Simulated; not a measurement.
C$_{2}$H$_{7}$NSi (charge +1): geometry relaxation

- system: C$_{2}$H$_{7}$NSi, charge +1, multiplicity 2
- method: r2SCAN/def2-SVP, UKS

The geometry comes from this level: PBE0-D4/def2-TZVP. Figures and captions count atoms from 1; the log counts them from 0 in places.

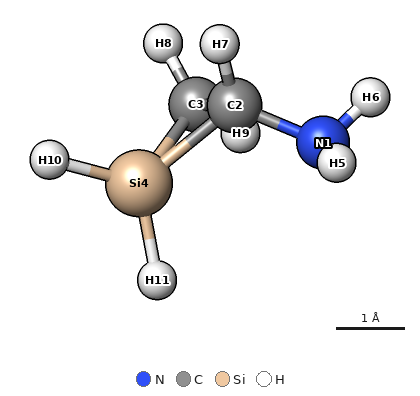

The starting structure (ball-and-stick view, seen at a tilt; atoms are numbered from 1 in the order of the input).

**Input file**
```yaml
crystal:
  periodic: [false, false, false]
  atoms:
    - {symbol: "N", position_ang: [-1.337200, 0.826100, -0.314200]}
    - {symbol: C, position_ang: [0.048100, 0.587400, -0.015100]}
    - {symbol: C, position_ang: [0.296100, -0.519700, 1.025200]}
    - {symbol: Si, position_ang: [0.845000, -0.955900, -0.685100]}
    - {symbol: H, position_ang: [-1.450400, 1.288300, -1.206000]}
    - {symbol: H, position_ang: [-1.774000, 1.401500, 0.397500]}
    - {symbol: H, position_ang: [0.701400, 1.454200, 0.118600]}
    - {symbol: H, position_ang: [1.025100, -0.311700, 1.801300]}
    - {symbol: H, position_ang: [-0.607900, -0.997000, 1.390600]}
    - {symbol: H, position_ang: [2.288700, -0.939900, -1.005500]}
    - {symbol: H, position_ang: [0.030300, -1.890100, -1.486800]}
basis:
  gaussian:
    orbitals: def2-SVP
total_charge: 1
magnetization:
  spin_polarized: true
  initial_magnetization: 1
hamiltonian:
  xc: r2scan
relax: {}
```

Machine: 1 thread of Arm Neoverse V1, 24 GiB of memory available, shared host.

Launched with:
```bash
dft run run.yaml --threads 1 --pin off --max-ram 3480MiB --events-out events.jsonl --progress --plain --runs-dir runs
```

**What the program printed**
```
The last accepted step is kept in runs//last_step.txt (removed where the run ends without a failure and the disk answers)
Functional definition: r2SCAN
  name "r2SCAN"
  parameter k0 = 0.174
  parameter k1 = 0.065
  parameter a1 = 4.9479
  exchange = r2scan_x(k0 = k0, k1 = k1, a1 = a1)
  correlation = r2scan_c
1090 factors; their error is unknown
mean field evaluation 1: about -11510.6954 eV, gradient 6.7e1 eV
mean field evaluation 2: about -11337.8959 eV, gradient 1.6e2 eV
mean field evaluation 4: about -11530.3775 eV, gradient 3.7e1 eV
mean field evaluation 8: about -11537.9878 eV, gradient 6.6e-1 eV
mean field evaluation 16: about -11537.9176 eV, gradient 3.3e-3 eV
mean field -11537.91761754 eV, -424.0106517632 hartree, gradient 4.7e-5 eV, S^2 0.753674; 1 other end points of the search recorded, 0 dependent functions left out
the calculation of the forces begins
reference -11537.91762865 eV, -424.0106521714 hartree; 20, 19 occupied and 75, 76 virtual orbitals, 1090 factors
relax step   1: F+E_penalty+E_count = -11537.91761754 eV  Δ(F+E_penalty+E_count) = +0.000e0 eV  max|allowed force component| = 2.470e0 eV/Å  Δτ_max = 0.0000 Å  (52 SCF iters, accepted)
these checks for a lower state are left out or cut short: starts, cluster_reference, orbital_swaps, neighbouring_geometries, increment
1090 factors; their error is unknown
mean field evaluation 32: about -11538.4427 eV, gradient 1.6e-3 eV
mean field -11538.44265588 eV, -424.0299465661 hartree, gradient 2.3e-5 eV, S^2 0.754303; 0 other end points of the search recorded, 0 dependent functions left out
[... from here on the field's lines of each further geometry are left out, up to the last ...]
relax step   2: F+E_penalty+E_count = -11538.44265588 eV  Δ(F+E_penalty+E_count) = -5.250e-1 eV  max|allowed force component| = 1.624e0 eV/Å  Δτ_max = 0.1988 Å  (40 SCF iters, accepted)
relax step   3: F+E_penalty+E_count = -11538.78450309 eV  Δ(F+E_penalty+E_count) = -3.418e-1 eV  max|allowed force component| = 1.760e0 eV/Å  Δτ_max = 0.1949 Å  (40 SCF iters, accepted)
relax step   4: F+E_penalty+E_count = -11538.98770276 eV  Δ(F+E_penalty+E_count) = -2.032e-1 eV  max|allowed force component| = 1.031e0 eV/Å  Δτ_max = 0.1997 Å  (37 SCF iters, accepted)
relax step   5: F+E_penalty+E_count = -11539.17300801 eV  Δ(F+E_penalty+E_count) = -1.853e-1 eV  max|allowed force component| = 9.423e-1 eV/Å  Δτ_max = 0.1931 Å  (42 SCF iters, accepted)
relax step   6: F+E_penalty+E_count = -11539.34969562 eV  Δ(F+E_penalty+E_count) = -1.767e-1 eV  max|allowed force component| = 6.619e-1 eV/Å  Δτ_max = 0.1998 Å  (43 SCF iters, accepted)
relax step   7: F+E_penalty+E_count = -11539.47833979 eV  Δ(F+E_penalty+E_count) = -1.286e-1 eV  max|allowed force component| = 7.438e-1 eV/Å  Δτ_max = 0.1950 Å  (41 SCF iters, accepted)
relax step   8: F+E_penalty+E_count = -11539.47507213 eV  Δ(F+E_penalty+E_count) = +3.268e-3 eV  max|allowed force component| = 8.782e-1 eV/Å  Δτ_max = 0.2000 Å  (36 SCF iters, rejected (line search))
relax step   9: F+E_penalty+E_count = -11539.51769166 eV  Δ(F+E_penalty+E_count) = -3.935e-2 eV  max|allowed force component| = 2.468e-1 eV/Å  Δτ_max = 0.0972 Å  (37 SCF iters, accepted)
relax step  10: F+E_penalty+E_count = -11539.51511544 eV  Δ(F+E_penalty+E_count) = +2.576e-3 eV  max|allowed force component| = 2.149e-1 eV/Å  Δτ_max = 0.1000 Å  (37 SCF iters, rejected (line search))
relax step  11: F+E_penalty+E_count = -11539.52377047 eV  Δ(F+E_penalty+E_count) = -6.079e-3 eV  max|allowed force component| = 9.894e-2 eV/Å  Δτ_max = 0.0488 Å  (36 SCF iters, accepted)
relax step  12: F+E_penalty+E_count = -11539.52458078 eV  Δ(F+E_penalty+E_count) = -8.103e-4 eV  max|allowed force component| = 2.616e-2 eV/Å  Δτ_max = 0.0174 Å  (36 SCF iters, accepted)
relax step  13: F+E_penalty+E_count = -11539.52477640 eV  Δ(F+E_penalty+E_count) = -1.956e-4 eV  max|allowed force component| = 2.188e-2 eV/Å  Δτ_max = 0.0109 Å  (31 SCF iters, accepted)
relax step  14: F+E_penalty+E_count = -11539.52490924 eV  Δ(F+E_penalty+E_count) = -1.328e-4 eV  max|allowed force component| = 6.175e-3 eV/Å  Δτ_max = 0.0207 Å  (37 SCF iters, accepted)
the calculation of the forces begins
reference -11539.52495478 eV, -424.0697203171 hartree; 20, 19 occupied and 75, 76 virtual orbitals, 1090 factors
relax step  15: F+E_penalty+E_count = -11539.52494343 eV  Δ(F+E_penalty+E_count) = -3.420e-5 eV  max|allowed force component| = 4.566e-3 eV/Å  Δτ_max = 0.0163 Å  (38 SCF iters, accepted)
```

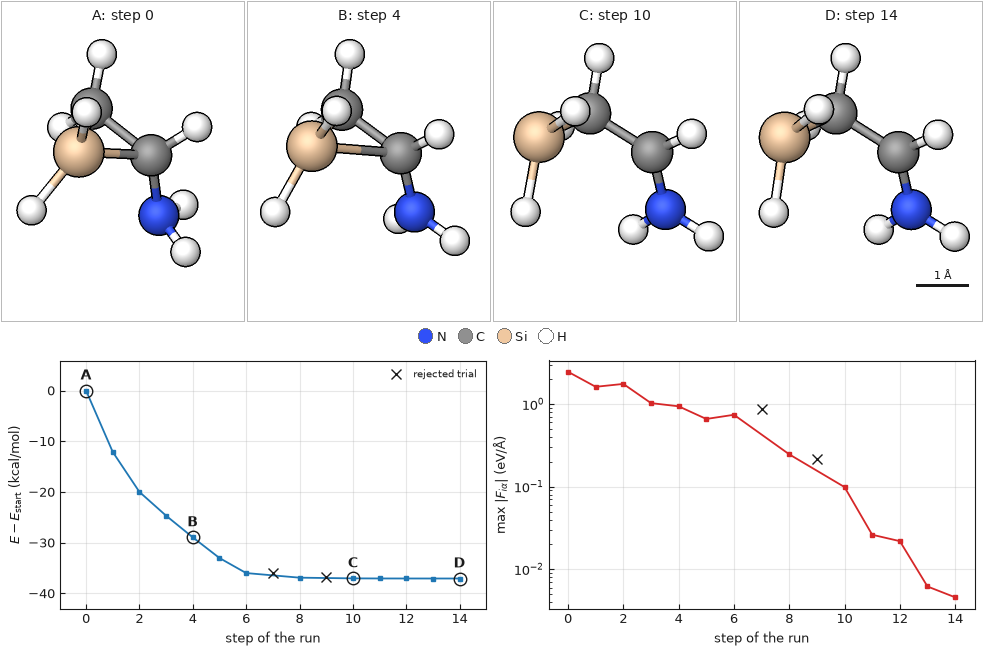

Frames of the relaxation (ball-and-stick view, seen at a tilt) above the curves, on which the letters mark them (the first geometry is step 0 here and step 1 in the log).

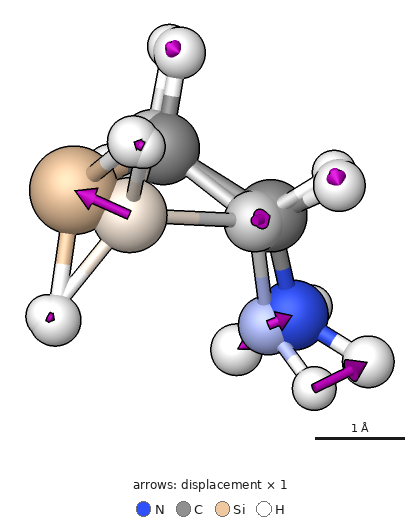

Start (faint) and end (solid) with the displacements as pink arrows, at true length (ball-and-stick view, seen at a tilt). The two geometries are laid on each other by the best rigid fit. The energy falls by 37.1 kcal/mol in 14 geometry steps. The largest force component goes from 2.5 to 0.0046 eV/Å. The line search rejected the trial steps at points 7, 9 (counted from 0) and went back. The largest move after the best rigid fit is that of H6, 0.98 Å. By element the largest moves are H 0.98 Å, Si 0.69 Å, N 0.31 Å, C 0.30 Å. Among the contacts that change: C2–Si4 1.862 → 2.685 Å, N1–C2 1.437 → 1.308 Å, C3–Si4 1.848 → 1.954 Å, C2–C3 1.539 → 1.443 Å. Bonds break: C2–Si4 (1.86 → 2.69 Å). Among the angles that change: C2–C3–Si4 65.9° → 103.5°, Si4–C3–H8 120.5° → 105.4°, C2–N1–H6 111.3° → 121.9°. (Atoms are counted from 1 in the order of the input.)

```
1090 factors; their error is unknown
mean field -11539.52494343 eV, -424.0697199003 hartree, gradient 1.9e-5 eV, S^2 0.755280; 1 other end points of the search recorded, 0 dependent functions left out
the calculation of the forces begins
reference -11539.52495478 eV, -424.0697203171 hartree; 20, 19 occupied and 75, 76 virtual orbitals, 1090 factors
Total energy: -11539.52495478 eV, -424.0697203171 hartree
Atom 0 at    -1.256328     1.114459    -0.238772 Å, force    -0.004248    -0.001711    -0.000156 eV/Å
Atom 1 at    -0.050243     0.798565     0.156403 Å, force     0.001623     0.004312     0.004079 eV/Å
Atom 2 at     0.289150    -0.382235     0.913083 Å, force    -0.001501    -0.000492     0.004566 eV/Å
Atom 3 at     1.003593    -1.598591    -0.438689 Å, force     0.000834     0.002318    -0.002475 eV/Å
Atom 4 at    -1.424680     1.927673    -0.829648 Å, force     0.000965     0.001402    -0.000989 eV/Å
Atom 5 at    -2.072983     0.564062     0.029051 Å, force     0.001839    -0.001458     0.000871 eV/Å
Atom 6 at     0.747545     1.482976    -0.163559 Å, force     0.000807    -0.003706    -0.000320 eV/Å
Atom 7 at     1.122243    -0.197158     1.609128 Å, force    -0.000314     0.002017    -0.001721 eV/Å
Atom 8 at    -0.561993    -0.857761     1.424993 Å, force     0.000692     0.000885    -0.003512 eV/Å
Atom 9 at     2.297252    -1.078590    -0.955601 Å, force    -0.001924    -0.002170     0.000389 eV/Å
Atom 10 at    -0.028355    -1.830200    -1.485890 Å, force     0.001228    -0.001397    -0.000732 eV/Å
Dipole moment:    -0.446566     0.537857     0.000610 e Å
```

**Trajectory as extended XYZ (Å, eV, eV/Å), 10 of the 15 frames kept, from step=1 to step=15**
```
11
Properties=species:S:1:pos:R:3:forces:R:3 step=1 energy=-11537.91762
N    -1.3372    0.8261   -0.3142    2.4697   0.5936  -0.0214
C     0.0481    0.5874   -0.0151   -2.4518  -0.5156   1.7308
C     0.2961   -0.5197    1.0252   -0.9165   1.9113   0.2389
Si    0.8450   -0.9559   -0.6851    1.3308  -1.6973  -1.7469
H    -1.4504    1.2883   -1.2060   -0.2351   0.1222  -0.5932
H    -1.7740    1.4015    0.3975   -0.7717  -0.4607   0.6601
H     0.7014    1.4542    0.1186    0.5526   0.3839  -0.6188
H     1.0251   -0.3117    1.8013    0.6149  -0.1095   0.1532
H    -0.6079   -0.9970    1.3906   -0.3752  -0.4826   0.0115
H     2.2887   -0.9399   -1.0055   -0.0383   0.1637   0.1000
H     0.0303   -1.8901   -1.4868   -0.1795   0.0908   0.0856
11
Properties=species:S:1:pos:R:3:forces:R:3 step=3 energy=-11538.78450
N    -1.2444    0.9202   -0.3539   -1.2012   0.6142   1.6165
C     0.0245    0.6220    0.0788   -0.0408   1.3866  -0.1407
C     0.2577   -0.4398    1.0569    0.1848  -0.2424   0.0298
Si    0.8601   -1.0360   -0.6589    0.2940  -0.6823  -0.0320
H    -1.3634    1.5011   -1.1910    0.0646  -0.0025   0.3771
H    -1.9861    1.0743    0.4189    1.1937  -0.6713  -1.7600
H     0.8068    1.4240   -0.0855   -0.3374  -0.7211  -0.0084
H     1.0762   -0.3216    1.7873   -0.1471   0.0562  -0.1340
H    -0.6206   -1.0061    1.4091    0.0809   0.1498  -0.0031
H     2.2940   -0.9040   -0.9854   -0.0370   0.0628   0.0201
H    -0.0396   -1.8909   -1.4557   -0.0545   0.0501   0.0347
11
Properties=species:S:1:pos:R:3:forces:R:3 step=4 energy=-11538.98770
N    -1.2544    0.9484   -0.3323    0.0186   0.4537   0.7010
C     0.0111    0.6132    0.0680   -0.2341   1.0308  -0.0197
C     0.2469   -0.4357    1.0594    0.1630  -0.2781  -0.2050
Si    0.8949   -1.1351   -0.5826    0.1813  -0.5217  -0.3618
H    -1.3440    1.6206   -1.1001   -0.0896  -0.1224   0.2621
H    -2.0191    0.9788    0.3835    0.6796  -0.3456  -0.9065
H     0.8547    1.2950   -0.2302   -0.6008  -0.3135   0.1716
H     1.0621   -0.3102    1.7849   -0.0646   0.1417   0.0377
H    -0.6460   -0.9618    1.4293    0.0834   0.0786   0.0617
H     2.2904   -0.7971   -0.9832   -0.2490  -0.1452   0.1132
H    -0.0314   -1.8728   -1.4761    0.1122   0.0218   0.1455
11
Properties=species:S:1:pos:R:3:forces:R:3 step=6 energy=-11539.34970
N    -1.2496    1.0763   -0.2816    0.2318   0.0289   0.6095
C    -0.0257    0.7446    0.1305   -0.3785   0.0013  -0.2685
C     0.2849   -0.4239    0.9535   -0.4700   0.6518   0.1100
Si    0.9674   -1.3813   -0.5028    0.4445  -0.6619  -0.3111
H    -1.3774    1.8710   -0.9105   -0.0411  -0.1429   0.0799
H    -2.0921    0.7146    0.1916    0.4141   0.0283  -0.3987
H     0.7989    1.3698   -0.2531   -0.1755  -0.0201   0.1265
H     1.0778   -0.2516    1.6887    0.1422   0.0366   0.1043
H    -0.5898   -0.9228    1.3864   -0.0902  -0.0128   0.1567
H     2.3080   -0.9284   -0.9415   -0.0915  -0.0162  -0.1163
H    -0.0370   -1.9251   -1.4407    0.0142   0.1071  -0.0925
11
Properties=species:S:1:pos:R:3:forces:R:3 step=7 energy=-11539.47834
N    -1.2498    1.1245   -0.2373   -0.3813  -0.1750   0.3212
C    -0.0478    0.7789    0.1525    0.1150  -0.4026  -0.0426
C     0.2729   -0.3987    0.9447   -0.0645   0.1606  -0.7438
Si    1.0396   -1.5598   -0.4723   -0.1950   0.0889   0.3262
H    -1.3910    1.9209   -0.8593   -0.0348  -0.0655   0.0160
H    -2.0956    0.6503    0.1214    0.4565   0.2412  -0.2470
H     0.7741    1.3832   -0.2593   -0.0458   0.1101   0.1678
H     1.0710   -0.2148    1.6725    0.1997   0.0131   0.0498
H    -0.5927   -0.8884    1.4063   -0.0995  -0.0436   0.0885
H     2.3103   -0.9516   -0.9742   -0.1977  -0.0697  -0.0442
H    -0.0258   -1.9013   -1.4744    0.2475   0.1426   0.1081
11
Properties=species:S:1:pos:R:3:forces:R:3 step=9 energy=-11539.51769
N    -1.2528    1.1285   -0.2367   -0.0815  -0.2045   0.1895
C    -0.0492    0.7935    0.1582   -0.0545  -0.0719  -0.1827
C     0.2832   -0.3960    0.9101   -0.1001   0.1694  -0.0379
Si    1.0269   -1.6018   -0.4243   -0.0438   0.0126  -0.2028
H    -1.4074    1.9366   -0.8392    0.0016  -0.0076   0.0242
H    -2.0855    0.6014    0.0547    0.2468   0.1415  -0.1033
H     0.7612    1.4507   -0.1906   -0.0434   0.0156   0.0726
H     1.1043   -0.2117    1.6158    0.0715   0.0275   0.0904
H    -0.5721   -0.8781    1.4022   -0.0668  -0.0181   0.0752
H     2.2753   -1.0019   -0.9734   -0.0160  -0.0562   0.0113
H    -0.0186   -1.8780   -1.4563    0.0861  -0.0083   0.0635
11
Properties=species:S:1:pos:R:3:forces:R:3 step=10 energy=-11539.51512 accepted=F
N    -1.2397    1.1028   -0.2515   -0.1335   0.1960  -0.1373
C    -0.0385    0.8048    0.1579    0.0607  -0.1336   0.2086
C     0.2846   -0.3728    0.9206    0.1573  -0.2149   0.1794
Si    0.9843   -1.5748   -0.4481    0.1326  -0.0730   0.1188
H    -1.4131    1.9238   -0.8258   -0.0354   0.0599  -0.0982
H    -2.0462    0.5329   -0.0067   -0.1123  -0.0463   0.0537
H     0.7643    1.4916   -0.1381   -0.0039   0.0540  -0.0299
H     1.1093   -0.1951    1.6302    0.0443  -0.0050  -0.1045
H    -0.5552   -0.8619    1.4423   -0.0605   0.1076  -0.1273
H     2.2638   -1.0496   -0.9857    0.0330   0.0215  -0.0264
H    -0.0484   -1.8585   -1.4745   -0.0823   0.0338  -0.0369
11
Properties=species:S:1:pos:R:3:forces:R:3 step=12 energy=-11539.52458
N    -1.2492    1.1155   -0.2429   -0.0229   0.0218  -0.0130
C    -0.0470    0.7986    0.1620    0.0130  -0.0035  -0.0213
C     0.2884   -0.3846    0.9161   -0.0132  -0.0035   0.0028
Si    1.0062   -1.5964   -0.4381    0.0262   0.0108   0.0080
H    -1.4123    1.9314   -0.8321    0.0023  -0.0108   0.0069
H    -2.0682    0.5639    0.0148   -0.0039  -0.0039   0.0057
H     0.7537    1.4831   -0.1505   -0.0040   0.0015   0.0072
H     1.1171   -0.1978    1.6165    0.0095  -0.0172   0.0042
H    -0.5643   -0.8644    1.4212   -0.0033   0.0097   0.0044
H     2.2760   -1.0433   -0.9792    0.0031  -0.0120  -0.0052
H    -0.0351   -1.8629   -1.4674   -0.0069   0.0072   0.0004
11
Properties=species:S:1:pos:R:3:forces:R:3 step=13 energy=-11539.52478
N    -1.2511    1.1158   -0.2420    0.0166   0.0000   0.0021
C    -0.0471    0.7995    0.1600   -0.0219  -0.0073   0.0006
C     0.2880   -0.3835    0.9150    0.0000  -0.0001  -0.0006
Si    1.0070   -1.5965   -0.4378   -0.0043   0.0012  -0.0005
H    -1.4164    1.9310   -0.8314   -0.0014  -0.0082   0.0047
H    -2.0678    0.5623    0.0189   -0.0061   0.0052  -0.0021
H     0.7526    1.4846   -0.1525    0.0074   0.0082  -0.0048
H     1.1179   -0.2004    1.6153   -0.0012   0.0003  -0.0005
H    -0.5660   -0.8604    1.4209    0.0029  -0.0003  -0.0009
H     2.2815   -1.0520   -0.9758    0.0056  -0.0039  -0.0013
H    -0.0335   -1.8570   -1.4701    0.0023   0.0050   0.0034
11
Properties=species:S:1:pos:R:3:forces:R:3 step=15 energy=-11539.52494
N    -1.2563    1.1145   -0.2388   -0.0042  -0.0017  -0.0002
C    -0.0502    0.7986    0.1564    0.0016   0.0043   0.0041
C     0.2892   -0.3822    0.9131   -0.0015  -0.0005   0.0046
Si    1.0036   -1.5986   -0.4387    0.0008   0.0023  -0.0025
H    -1.4247    1.9277   -0.8296    0.0010   0.0014  -0.0010
H    -2.0730    0.5641    0.0291    0.0018  -0.0015   0.0009
H     0.7475    1.4830   -0.1636    0.0008  -0.0037  -0.0003
H     1.1222   -0.1972    1.6091   -0.0003   0.0020  -0.0017
H    -0.5620   -0.8578    1.4250    0.0007   0.0009  -0.0035
H     2.2973   -1.0786   -0.9556   -0.0019  -0.0022   0.0004
H    -0.0284   -1.8302   -1.4859    0.0012  -0.0014  -0.0007
```

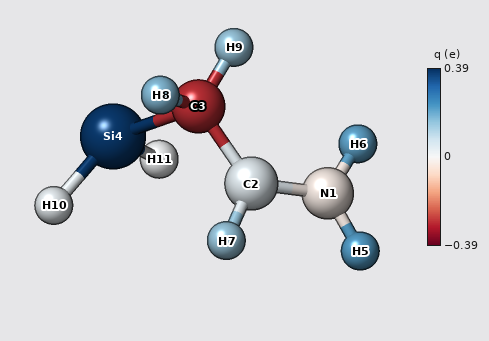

Mulliken charges, as the colour of each atom (ball-and-stick view, seen at a tilt; atoms are numbered from 1 in the order of the input). By element: N −0.03, C −0.29 to +0.04, Si +0.37 and H +0.01 to +0.22 e.

**Key numbers**

```csv
quantity,value
outcome,converged
total energy,−424.069720 hartree
basis functions,95
largest force,0.006 eV/Å
⟨S²⟩,0.755
SCF solution under orbital rotations,stable
wall time,2.6 min
peak memory,0.2 GiB
```
